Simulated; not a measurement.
Run report: C2H7NOSi, geometry relaxation (part 2 of 2)

The same run, continued: C2H7NOSi, SMILES NC([SiH3])=CO; RKS PBE-D4/def2-SVP. The geometry: force-field start.

Geometry of the input (Å):
```
N  -0.4074  1.3816  0.0439
C  -0.1376  0.0642  -0.0274
Si 1.3616  -0.5572  0.8960
C  -0.7986  -0.7904  -0.7396
O  -2.0380  -0.4456  -1.3761
H  -0.7237  1.8029  -0.8857
H  0.3310  1.9985  0.4113
H  2.2445  -1.4132  0.0155
H  0.9852  -1.2942  2.1635
H  2.2071  0.6253  1.3317
H  -0.6820  -1.8572  -0.8489
H  -2.2650  0.4302  -0.9501
```

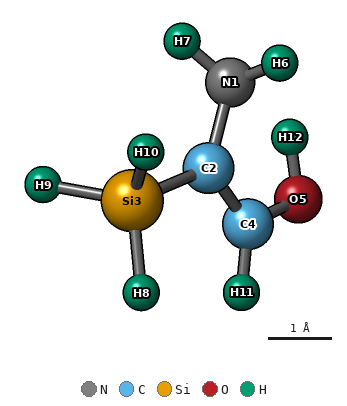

*The geometry at step 9 of the log (ball-and-stick view, seen at a tilt; atoms are numbered from 1 in the order of the input).*

## Trajectory as extended XYZ, continued
```
12
Properties=species:S:1:pos:R:3:forces:R:3 step=4 energy=-13584.30752
N    -0.5188    1.4207    0.0620   -0.1158   0.2315  -0.2335
C    -0.0748    0.0802   -0.0562   -0.1240  -0.2524   0.1614
Si    1.4196   -0.5436    0.8826    0.0448  -0.2810   0.0809
C    -0.8647   -0.7704   -0.7636    0.5336  -0.6158  -0.0841
O    -1.9931   -0.4243   -1.4225   -0.3978   0.2342   0.0831
H    -0.6277    1.8148   -0.8837    0.0435   0.2965   0.0865
H     0.1573    1.9846    0.5767   -0.0067   0.3232   0.0111
H     2.1657   -1.5988    0.0970   -0.0656   0.0780   0.0516
H     1.0096   -1.1606    2.1944    0.0901  -0.0048   0.0804
H     2.3604    0.5985    1.2014   -0.1026  -0.0034  -0.1023
H    -0.6169   -1.8331   -0.8819    0.1049  -0.1342  -0.1227
H    -2.3395    0.3768   -0.9722   -0.0043   0.1281  -0.0126
12
Properties=species:S:1:pos:R:3:forces:R:3 step=5 energy=-13584.35758
N    -0.5199    1.4251    0.0477   -0.0292   0.0085  -0.0663
C    -0.0780    0.0708   -0.0520   -0.0471  -0.0701   0.0576
Si    1.4035   -0.5714    0.9034    0.0662   0.0698  -0.0208
C    -0.8502   -0.7810   -0.7832    0.2313  -0.2447  -0.0059
O    -1.9993   -0.4141   -1.4044   -0.1826   0.0342  -0.0287
H    -0.6253    1.8366   -0.8931    0.0857   0.0807   0.1248
H     0.1323    2.0074    0.5826   -0.0984   0.0606  -0.0546
H     2.1398   -1.6290    0.1191   -0.0643   0.0036   0.0416
H     1.0477   -1.1502    2.2520    0.0165   0.0218  -0.0242
H     2.3294    0.6001    1.1482   -0.0132  -0.0516  -0.0112
H    -0.5780   -1.8358   -0.9505   -0.0306   0.0158  -0.0344
H    -2.3248    0.3864   -0.9358    0.0656   0.0714   0.0219
12
Properties=species:S:1:pos:R:3:forces:R:3 step=6 energy=-13584.39698
N    -0.5711    1.3986    0.0432   -0.0227  -0.0540  -0.0132
C    -0.0922    0.0473   -0.0416   -0.0218  -0.0741  -0.0362
Si    1.4099   -0.5600    0.8949    0.0455   0.0429  -0.0257
C    -0.8457   -0.7982   -0.8034   -0.1057   0.1364   0.0636
O    -2.0042   -0.4061   -1.3982    0.1167  -0.1211   0.0196
H    -0.5190    1.8406   -0.8858    0.0561   0.1331   0.0288
H    -0.0151    1.9729    0.6859   -0.1045   0.0067  -0.0281
H     2.0793   -1.6824    0.1484   -0.0070  -0.0273   0.0095
H     1.0972   -1.0571    2.2846   -0.0044   0.0270   0.0122
H     2.3649    0.6011    1.0433    0.0231  -0.0356  -0.0053
H    -0.5731   -1.8458   -0.9920   -0.0368  -0.0722  -0.0667
H    -2.2539    0.4340   -0.9452    0.0615   0.0380   0.0415
12
Properties=species:S:1:pos:R:3:forces:R:3 step=7 energy=-13584.42604
N    -0.6209    1.3773    0.0279    0.3930   0.4770  -0.2274
C    -0.0986    0.0297   -0.0461    0.0062  -0.0403  -0.0010
Si    1.4185   -0.5515    0.8789    0.0809   0.0346   0.0242
C    -0.8493   -0.8154   -0.8148   -0.1473   0.2523   0.0577
O    -2.0077   -0.4066   -1.3848    0.0935  -0.0378   0.0411
H    -0.4077    1.8701   -0.8742   -0.0685  -0.1697   0.6885
H    -0.1794    1.9377    0.7877   -0.3503  -0.3474  -0.4997
H     2.0384   -1.7351    0.1791   -0.0331   0.0102   0.0369
H     1.1295   -0.9563    2.3087    0.0034   0.0334  -0.0609
H     2.4168    0.5832    0.9514   -0.0090  -0.0563  -0.0282
H    -0.5757   -1.8580   -1.0315   -0.0356  -0.0590  -0.0228
H    -2.1867    0.4697   -0.9481    0.0669  -0.0971  -0.0085
12
Properties=species:S:1:pos:R:3:forces:R:3 step=8 energy=-13584.44998
N    -0.6454    1.3677    0.0222    0.5151   0.7181  -0.1633
C    -0.0994    0.0267   -0.0540    0.0804  -0.0609   0.0525
Si    1.4231   -0.5434    0.8693    0.1388   0.0336  -0.0027
C    -0.8378   -0.8176   -0.8351   -0.2907   0.2006   0.0760
O    -2.0007   -0.4128   -1.3924    0.1098  -0.0614   0.0233
H    -0.3254    1.9136   -0.8229   -0.2217  -0.3261   0.8194
H    -0.3075    1.8975    0.8609   -0.3259  -0.4416  -0.6899
H     1.9807   -1.7914    0.2214   -0.0503   0.0765   0.0622
H     1.1532   -0.8646    2.3298    0.0227   0.0815  -0.1399
H     2.4660    0.5609    0.8438   -0.0710  -0.1397   0.0172
H    -0.5664   -1.8625   -1.0519   -0.0047   0.0024  -0.0260
H    -2.1633    0.4709   -0.9570    0.0974  -0.0828  -0.0289
12
Properties=species:S:1:pos:R:3:forces:R:3 step=9 energy=-13584.51698
N    -0.6665    1.3586    0.0155    0.1654   0.2734  -0.0618
C    -0.0986    0.0253   -0.0604   -0.0513  -0.0570  -0.0535
Si    1.4358   -0.5341    0.8427    0.0544   0.0386   0.0437
C    -0.8424   -0.8208   -0.8374   -0.0860  -0.1240  -0.0520
O    -1.9993   -0.4254   -1.4039    0.2695   0.1345   0.2070
H    -0.2508    1.9681   -0.7153   -0.0568  -0.1128   0.2871
H    -0.4840    1.8243    0.9200   -0.1243  -0.1551  -0.2356
H     1.9133   -1.8449    0.2723   -0.0184   0.0081   0.0146
H     1.1886   -0.7327    2.3238    0.0194   0.0428  -0.0558
H     2.5314    0.5019    0.7284   -0.0120  -0.0437  -0.0136
H    -0.5533   -1.8669   -1.0493   -0.0898   0.1131  -0.0059
H    -2.0972    0.4914   -1.0023   -0.0702  -0.1180  -0.0742
12
Properties=species:S:1:pos:R:3:forces:R:3 step=10 energy=-13584.55821
N    -0.6791    1.3440    0.0071    0.0684   0.0948   0.0496
C    -0.0956    0.0142   -0.0678   -0.0069   0.0136   0.0046
Si    1.4524   -0.5220    0.8303   -0.0388   0.0151  -0.0277
C    -0.8407   -0.8242   -0.8511   -0.0463   0.0599  -0.0129
O    -1.9830   -0.4131   -1.4200    0.0151  -0.1081   0.0100
H    -0.1647    2.0037   -0.5981   -0.0135  -0.0035   0.1482
H    -0.6569    1.7325    0.9611   -0.0246  -0.0296  -0.1233
H     1.8559   -1.8897    0.3430    0.0006   0.0033   0.0242
H     1.2379   -0.5913    2.3263    0.0192   0.0277  -0.0280
H     2.5905    0.4474    0.6087   -0.0204  -0.0191  -0.0149
H    -0.5623   -1.8666   -1.0686   -0.0352  -0.0548  -0.0339
H    -2.0773    0.5101   -1.0369    0.0825   0.0006   0.0040
12
Properties=species:S:1:pos:R:3:forces:R:3 step=11 energy=-13584.57960
N    -0.6823    1.3396    0.0234   -0.0202  -0.0139  -0.1069
C    -0.1064    0.0056   -0.0759    0.1718  -0.0664   0.1009
Si    1.4491   -0.5130    0.8060    0.0751   0.0063   0.0288
C    -0.8401   -0.8358   -0.8686   -0.0017   0.0133   0.0806
O    -1.9715   -0.4209   -1.4372   -0.1638   0.1652  -0.1339
H    -0.0777    2.0456   -0.4230   -0.0188  -0.0471   0.0352
H    -0.8106    1.6508    0.9970   -0.0103  -0.1023  -0.0496
H     1.8069   -1.9303    0.4367   -0.0212   0.0161   0.0043
H     1.2897   -0.4305    2.3078    0.0046   0.0096  -0.0206
H     2.6085    0.3913    0.4579    0.0039  -0.0036   0.0017
H    -0.5818   -1.8834   -1.0944    0.0841   0.0115   0.0718
H    -2.0067    0.5259   -1.0956   -0.1036   0.0113  -0.0123
12
Properties=species:S:1:pos:R:3:forces:R:3 step=12 energy=-13584.58641
N    -0.6872    1.3273    0.0198    0.0149   0.0693   0.0465
C    -0.0977    0.0021   -0.0738   -0.2414  -0.0829  -0.1828
Si    1.4556   -0.5042    0.7974    0.2177  -0.0665   0.1247
C    -0.8418   -0.8294   -0.8688   -0.0300   0.0119  -0.0879
O    -1.9622   -0.4019   -1.4661    0.0800  -0.0654   0.1106
H    -0.0520    2.0494   -0.3472   -0.0075   0.0273   0.0164
H    -0.8756    1.5788    0.9993   -0.0256   0.0689   0.0101
H     1.7748   -1.9419    0.4771   -0.0035   0.0113   0.0038
H     1.3209   -0.3559    2.2960    0.0034   0.0013  -0.0091
H     2.6330    0.3585    0.4006   -0.0298  -0.0089  -0.0045
H    -0.5821   -1.8802   -1.0787   -0.0042   0.0090  -0.0045
H    -2.0086    0.5423   -1.1216    0.0260   0.0248  -0.0233
12
Properties=species:S:1:pos:R:3:forces:R:3 step=13 energy=-13584.58977
N    -0.6867    1.3299    0.0194   -0.0080   0.0016  -0.0032
C    -0.1030   -0.0009   -0.0727   -0.0113  -0.0052  -0.0081
Si    1.4620   -0.5079    0.7996    0.0217  -0.0029   0.0134
C    -0.8441   -0.8324   -0.8695    0.0017   0.0218   0.0083
O    -1.9634   -0.4038   -1.4612   -0.0184   0.0384   0.0019
H    -0.0442    2.0549   -0.3285    0.0035  -0.0025   0.0060
H    -0.9090    1.5843    0.9916    0.0020   0.0008  -0.0011
H     1.7761   -1.9459    0.4805    0.0060  -0.0049   0.0032
H     1.3368   -0.3533    2.2975   -0.0014   0.0005  -0.0019
H     2.6328    0.3540    0.3882   -0.0025   0.0005  -0.0036
H    -0.5848   -1.8834   -1.0780   -0.0041   0.0047  -0.0004
H    -1.9954    0.5493   -1.1329    0.0109  -0.0527  -0.0144
12
Properties=species:S:1:pos:R:3:forces:R:3 step=14 energy=-13584.58992
N    -0.6860    1.3281    0.0199    0.0039  -0.0065  -0.0003
C    -0.1043   -0.0042   -0.0724   -0.0176   0.0044  -0.0091
Si    1.4632   -0.5084    0.7996    0.0127   0.0052   0.0103
C    -0.8475   -0.8318   -0.8709    0.0229  -0.0217   0.0073
O    -1.9648   -0.4009   -1.4639   -0.0193   0.0270  -0.0034
H    -0.0388    2.0523   -0.3206    0.0048   0.0042   0.0017
H    -0.9139    1.5797    0.9915    0.0009   0.0021   0.0053
H     1.7840   -1.9470    0.4889   -0.0031   0.0000  -0.0018
H     1.3397   -0.3465    2.2971   -0.0028  -0.0003  -0.0070
H     2.6311    0.3554    0.3826   -0.0073  -0.0029  -0.0019
H    -0.5924   -1.8834   -1.0810    0.0079  -0.0022   0.0046
H    -1.9932    0.5515   -1.1368   -0.0029  -0.0093  -0.0058
```

## Key numbers

| quantity | value |
| --- | --- |
| outcome | converged |
| total energy | −13584.5900 eV |
| mean-field energy | −13584.3453 eV |
| dispersion energy | −0.2446 eV |
| SCF solution under orbital rotations | stable |
| largest force (length of the vector) at the end | 0.033 eV/Å |
| dipole moment | 1.69 D |
| hardware | 4 threads of Arm Neoverse V1, 23 GiB of memory available, shared host |
| wall time | 19 s (CPU time 68 s) |
| peak memory | 0.16 GiB |
